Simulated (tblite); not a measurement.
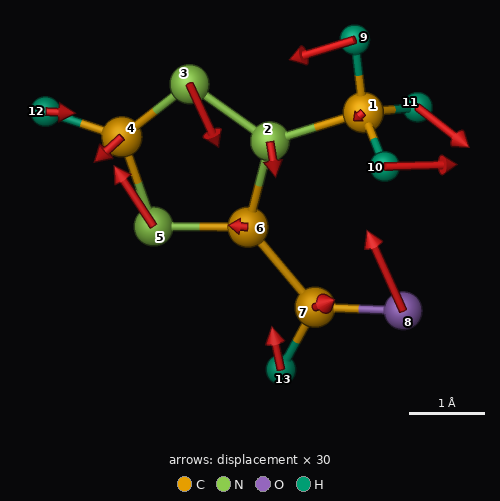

This is a relaxation of C$_{4}$H$_{5}$N$_{3}$O. The starting structure is drawn; red arrows show the displacements, magnified 30 times. The two geometries are superimposed by the best rigid fit.

Style: ball-and-stick. Shown at a tilt.

The calculation used tblite 0.8.0, GFN2-xTB geometry optimisation, gas phase. 

Describe the change and its energy.

Answer. Over 20 geometry steps the energy falls by 0.114 eV. O8 moves most after the best rigid fit: 0.042 Å. By element the largest moves are O 0.042 Å, H 0.037 Å, N 0.035 Å, C 0.018 Å. Near-neighbour distances that change, for instance: C4–N5 1.372 → 1.333 Å, C7–O8 1.232 → 1.207 Å, C4–H12 1.092 → 1.070 Å, N2–N3 1.336 → 1.320 Å. Among the angles between lasting bonds that change: H10–C1–H11 112.0° → 108.2°, O8–C7–H13 120.1° → 122.7°. The run took 0.08 s on 1 thread of Arm Neoverse V2, on a shared host.
